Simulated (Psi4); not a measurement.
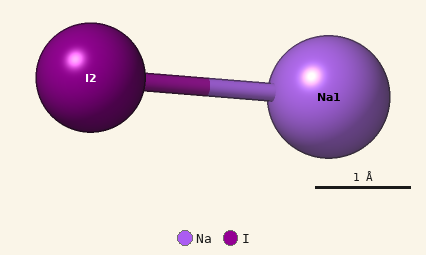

*The structure as given in the input (ball-and-stick view, seen at a tilt; atoms are numbered from 1 in the order of the input). Sticks mark near contacts.*

Property calculation of NaI

System: NaI (Sodium Iodide).
Method: PBE/def2-SVP, RKS, core potentials def2 (Psi4 1.11).

The geometry comes from this level: PBE0-D4/def2-TZVP.

### Input (job.py)
```python
import psi4

psi4.set_memory('1600 MB')
psi4.set_num_threads(1)
psi4.set_output_file('ina.out', False)

molecule = psi4.geometry("""
Na     0.00000000     0.00000000     0.08373376
I      0.00000000     0.00000000     5.21339533
units bohr
symmetry c1
""")

psi4.set_options({
    'basis': 'def2-SVP',
    'puream': True,
    'scf_type': 'pk',
    'dft_radial_points': 99,
    'dft_spherical_points': 590,
})

e, wfn = psi4.energy("pbe", return_wfn=True)
psi4.oeprop(wfn, "DIPOLE", "QUADRUPOLE", "MULLIKEN_CHARGES", "LOWDIN_CHARGES", title="PBE")
print(f'pbe energy: {e:.10f} Eh')
```

Launched with:
```bash
python job.py
```

### The program's output
```
Psi4 1.11 release

   => Loading Basis Set <=

    Name: DEF2-SVP
    Role: ORBITAL
    Keyword: BASIS

    !!!  WARNING: ECP capability is in beta. Please check occupations closely.  !!!

         ---------------------------------------------------------
                                   SCF
                              RKS Reference
                        1 Threads,   1525 MiB Core
         ---------------------------------------------------------

  ==> Geometry <==

    Molecular point group: c1
    Full point group: C_inf_v

    Geometry (in Bohr), charge = 0, multiplicity = 1:

       Center              X                  Y                   Z               Mass
    ------------   -----------------  -----------------  -----------------  -----------------
         NA           0.000000000000     0.000000000000    -4.342908622995    22.989769282000
         I            0.000000000000     0.000000000000     0.786752947005   126.904471900000

  Running in c1 symmetry.

  Rotational constants: A = ************  B =      0.11754  C =      0.11754 [cm^-1]
  Rotational constants: A = ************  B =   3523.79728  C =   3523.79728 [MHz]
  Nuclear repulsion =   53.609774494343498

  Charge       = 0
  Multiplicity = 1
  Electrons    = 36
  Nalpha       = 18
  Nbeta        = 18

  ==> Algorithm <==

  SCF Algorithm Type is PK.
  DIIS enabled.
  MOM disabled.
  Fractional occupation disabled.
  Guess Type is SAD.
  Energy threshold   = 1.00e-06
  Density threshold  = 1.00e-06
  Integral threshold = 1.00e-12

  ==> Primary Basis <==

  Basis Set: DEF2-SVP
    Blend: DEF2-SVP
    Number of shells: 17
    Number of basis functions: 41
    Number of Cartesian functions: 44
    Spherical Harmonics?: true
    Max angular momentum: 2

  Core potential: DEF2-SVP
    Number of shells: 4
    Number of ECP primitives: 29
    Number of ECP core electrons: 28
    Max angular momentum: 3

  ==> DFT Potential <==

   => LibXC <=

    Version 7.1.2

   => Composite Functional: PBE <=

    PBE GGA Exchange-Correlation Functional

    Deriv               =              1
    GGA                 =           TRUE
    Meta                =          FALSE

    Exchange Hybrid     =          FALSE
    MP2 Hybrid          =          FALSE

   => Exchange Functionals <=

    1.0000     XC_GGA_X_PBE

   => Correlation Functionals <=

    1.0000     XC_GGA_C_PBE

   => LibXC Density Thresholds  <==

    XC_GGA_C_PBE:  1.00E-12
    XC_GGA_X_PBE:  1.00E-15

   => Molecular Quadrature <=

    Radial Scheme          =       TREUTLER
    Pruning Scheme         =           NONE
    Nuclear Scheme         =       TREUTLER

    Blocking Scheme        =         OCTREE
    BS radius alpha        =              1
    Pruning alpha          =              1
    Radial Points          =             99
    Spherical Points       =            590
    Total Points           =         108695
    Total Blocks           =            980
    Max Points             =            254
    Max Functions          =             41
    Weights Tolerance      =       1.00E-15

  ==> Integral Setup <==

  Using in-core PK algorithm.
   Calculation information:
      Number of atoms:                   2
      Number of AO shells:              17
      Number of primitives:             40
      Number of atomic orbitals:        44
      Number of basis functions:        41

      Integral cutoff                 1.00e-12
      Number of threads:                 1

  Performing in-core PK
  Using 742182 doubles for integral storage.
  We computed 11307 shell quartets total.
  Whereas there are 11781 unique shell quartets.

  ==> DiskJK: Disk-Based J/K Matrices <==

    J tasked:                  Yes
    K tasked:                   No
    wK tasked:                  No
    Memory [MiB]:             1039
    Schwarz Cutoff:          1E-12

  Cached 100.0% of DFT collocation blocks in 0.102 [GiB].

  Minimum eigenvalue in the overlap matrix is 2.4513295040E-02.
  Reciprocal condition number of the overlap matrix is 7.2021971500E-03.
    Using symmetric orthogonalization.

  ==> Pre-Iterations <==

  SCF Guess: Superposition of Atomic Densities via on-the-fly atomic UHF (no occupation information).

   -------------------------
    Irrep   Nso     Nmo
   -------------------------
     A         41      41
   -------------------------
    Total      41      41
   -------------------------

  ==> Iterations <==

                        Total Energy        Delta E     RMS |[F,P]|

   @RKS iter SAD:  -457.02172519290900   -4.57022e+02   0.00000e+00
   @RKS iter   1:  -459.61814952156021   -2.59642e+00   1.44434e-02 ADIIS/DIIS
   @RKS iter   2:  -457.92972609927796    1.68842e+00   3.32719e-02 ADIIS/DIIS
   @RKS iter   3:  -459.85939177688391   -1.92967e+00   3.94457e-03 ADIIS/DIIS
   @RKS iter   4:  -459.86224973026521   -2.85795e-03   2.52757e-03 ADIIS/DIIS
   @RKS iter   5:  -459.87262196153762   -1.03722e-02   4.87961e-04 ADIIS/DIIS
   @RKS iter   6:  -459.87302214860347   -4.00187e-04   7.64938e-05 DIIS
   @RKS iter   7:  -459.87303044167783   -8.29307e-06   3.70771e-06 DIIS
   @RKS iter   8:  -459.87303046765862   -2.59808e-08   3.83444e-07 DIIS
  Energy and wave function converged.

  ==> Post-Iterations <==

   Electrons on quadrature grid:
      Ntotal   =   35.9999986527 ; deviation = -1.347e-06

    Orbital Energies [Eh]
    ---------------------

    Doubly Occupied:

       1A    -37.965745     2A     -6.524997     3A     -4.588373
       4A     -4.584052     5A     -4.584052     6A     -2.109952
       7A     -1.726305     8A     -1.724757     9A     -1.724757
      10A     -1.721098    11A     -1.721095    12A     -1.087259
      13A     -1.087259    14A     -1.086660    15A     -0.546999
      16A     -0.198678    17A     -0.174449    18A     -0.174449

    Virtual:

      19A     -0.085298    20A     -0.002366    21A     -0.002366
      22A      0.029190    23A      0.054621    24A      0.210072
      25A      0.210072    26A      0.219315    27A      0.219315
      28A      0.265858    29A      0.407069    30A      0.433908
      31A      0.433908    32A      0.464641    33A      0.464641
      34A      0.485719    35A      0.561430    36A      0.563676
      37A      0.563676    38A     18.529768    39A     18.529768
      40A     18.638650    41A     55.886510

    Final Occupation by Irrep:
              A
    DOCC [    18 ]
    NA   [    18 ]
    NB   [    18 ]

  @RKS Final Energy:  -459.87303046765862

   => Energetics <=

    Nuclear Repulsion Energy =             53.6097744943434975
    One-Electron Energy =                -854.6159940840768741
    Two-Electron Energy =                 377.7236501387946532
    DFT Exchange-Correlation Energy =     -36.5904610167198996
    Empirical Dispersion Energy =           0.0000000000000000
    VV10 Nonlocal Energy =                  0.0000000000000000
    Total Energy =                       -459.8730304676586229

Computation Completed

Properties will be evaluated at   0.000000,   0.000000,   0.000000 [a0]

Properties computed using the SCF density matrix

 Multipole Moments:

 ------------------------------------------------------------------------------------
     Multipole            Electronic (a.u.)      Nuclear  (a.u.)        Total (a.u.)
 ------------------------------------------------------------------------------------

 L = 1.  Multiply by 2.5417464519 to convert [e a0] to [Debye]
 Dipole X            :          0.0000001            0.0000000            0.0000001
 Dipole Y            :          0.0000006            0.0000000            0.0000006
 Dipole Z            :         24.7928391          -28.1031712           -3.3103321
 Magnitude           :                                                    3.3103321

 ------------------------------------------------------------------------------------

	total time  =          3 seconds =       0.05 minutes

Properties will be evaluated at   0.000000,   0.000000,   0.000000 [a0]

Properties computed using the PBE density matrix

 Multipole Moments:

 ------------------------------------------------------------------------------------
     Multipole            Electronic (a.u.)      Nuclear  (a.u.)        Total (a.u.)
 ------------------------------------------------------------------------------------

 L = 1.  Multiply by 2.5417464519 to convert [e a0] to [Debye]
 Dipole X            :          0.0000001            0.0000000            0.0000001
 Dipole Y            :          0.0000006            0.0000000            0.0000006
 Dipole Z            :         24.7928391          -28.1031712           -3.3103321
 Magnitude           :                                                    3.3103321

 L = 2.  Multiply by 1.3450342976 to convert [e a0^2] to [Debye ang]
 Quadrupole XX       :        -26.0864065            0.0000000          -26.0864065
 Quadrupole XY       :         -0.0000000            0.0000000           -0.0000000
 Quadrupole XZ       :          0.0000000            0.0000000            0.0000000
 Quadrupole YY       :        -26.0864065            0.0000000          -26.0864065
 Quadrupole YZ       :          0.0000002            0.0000000            0.0000002
 Quadrupole ZZ       :       -232.0403449          222.9439134           -9.0964316
 Traceless XX        :         68.6513128          -74.3146378           -5.6633250
 Traceless YY        :         68.6513128          -74.3146378           -5.6633250
 Traceless ZZ        :       -137.3026256          148.6292756           11.3266500

 ------------------------------------------------------------------------------------
  Mulliken Charges: (a.u.)
   Center  Symbol    Alpha    Beta     Spin     Total
       1    NA     5.24323  5.24323  0.00000  0.51354
       2     I    12.75677 12.75677  0.00000 -0.51354

   Total alpha = 18.00000, Total beta = 18.00000, Total charge = -0.00000

  Lowdin Charges: (a.u.)
   Center  Symbol    Alpha    Beta     Spin     Total
       1    NA     5.39570  5.39570  0.00000  0.20859
       2     I    12.60430 12.60430  0.00000 -0.20859

  Total alpha = 18.00000, Total beta = 18.00000, Total charge = -0.00000
```

### Standard output
```
pbe energy: -459.8730304677 Eh
```

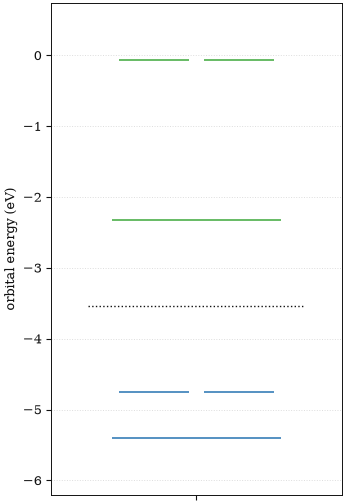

*Orbital energies near the frontier; the dotted line parts filled from empty levels, and levels within 0.02 eV of each other stand side by side.*

Highest filled −4.75 eV, lowest empty −2.32 eV, 2.43 eV apart.

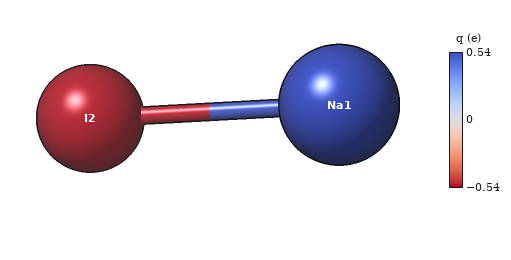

*Mulliken charges, as the colour of each atom (ball-and-stick view, seen at a tilt; atoms are numbered from 1 in the order of the input).*

By element: Na +0.51 and I −0.51 e.

### Results in brief

| quantity | value |
| --- | --- |
| outcome | converged |
| total energy | −459.873030 hartree |
| basis functions | 41 |
| HOMO | −4.75 eV |
| LUMO | −2.32 eV |
| dipole moment | 8.41 D |
| hardware | 1 thread of Intel Xeon @ 2.70GHz, 189 GiB of memory available, shared host |
| wall time | 5.7 s |
| peak memory | 0.31 GiB |
